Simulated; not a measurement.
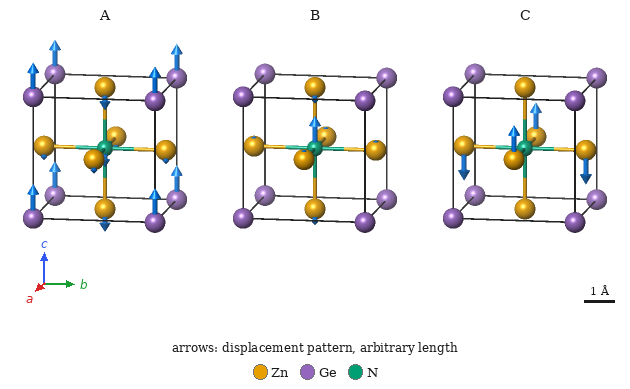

Three optical modes of a crystal of Zn$_{3}$GeN (a generated structure) at the zone centre, in no order (one member of each degenerate set). The blue arrows give the relative displacements of the atoms. A ball-and-stick model of the cell of the calculation, seen slightly off an axis. Only the shorter bonds are drawn.

The calculation used DFT PBE, scalar-relativistic, plane waves, PAW. Set-up: plane-wave cutoff 420 eV; k-point mesh 8 × 8 × 8; occupations fermi dirac; smearing width 0.15 eV; no spin polarisation.

The frequencies depend somewhat on the k-mesh and the smearing.

**Order them from the lowest to the highest frequency (imaginary ones first).**

C (70i cm⁻¹), A (92 cm⁻¹), B (360 cm⁻¹). C, T₂u: The Ge and N atoms stay at rest; all motion is along c; atoms of one kind move against one another, with no net shift of their sublattice. A, T₁u: All motion is along c; the kinetic energy is shared as Ge 70 %, Zn 27 %, N 3 %. B, T₁u: The Ge atoms hardly move; all motion is along c; it stretches the shortest N–Zn bonds (2.10 Å); the kinetic energy is shared as N 66 %, Zn 34 %. Not drawn: 1 imaginary level (84i cm⁻¹), so the structure is unstable. The crystal is metallic in this run.

The PBE phonon run behind this took 1.7 min of wall time on one thread (processor not recorded). The program was a development build.
